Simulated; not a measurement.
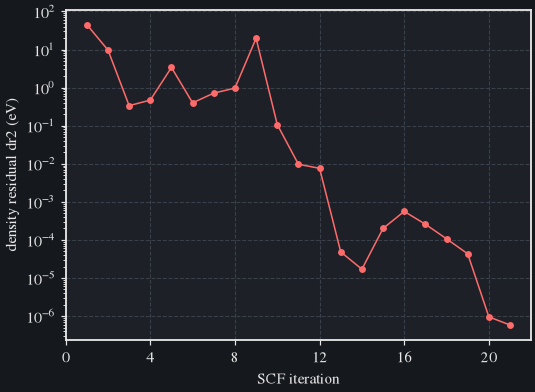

The plot shows the SCF iterations of a calculation: density residual dr2.

YbC (2 atoms in the cell), run with an electronic-structure code.

```
crystal:
  lattice:
    - [3.0223616381, 0.0, 0.0]
    - [0.0, 3.0223616381, 0.0]
    - [0.0, 0.0, 3.0223616381]
  atoms:
    - { symbol: Yb, position: [0.0, 0.0, 0.0], spin: 1.0, spin_axis: [0, 0, 1] }
    - { symbol: C, position: [0.5, 0.5, 0.5] }
basis:
  ecutwfc: 500
  ecutrho_ratio: 4
kpoints:
  mp_grid: { grid: [12, 12, 12] }
hamiltonian:
  xc: r2scan
  pseudopotentials: { kind: paw_fr }
scf:
  occupations: { method: gaussian, width: 0.05 }
output:
  forces: true
  stress: true
magnetization:
  noncollinear: true
  spin_orbit: true
```

Launched with:
```bash
dft run input.yaml --threads 2 --pin off --max-ram 2662MiB --backend cpu --events-out ev --progress --plain --runs-dir out
```

**How did this run end?**

It did not finish: the time limit cut it off after 21 iterations. The residual is still falling at the last step (down to 6 × 10⁻⁷). The program keeps the magnetisation out of the quasi-Newton mixer until iteration 8 and then restarts the mixer with it.

Time and hardware: the run behind this (2 atoms in its input) was stopped at its time limit after 2.4 min of wall time on 2 threads of Arm Neoverse V1, with a peak memory of 0.8 GiB. The host was shared with other jobs. The program was a development build.
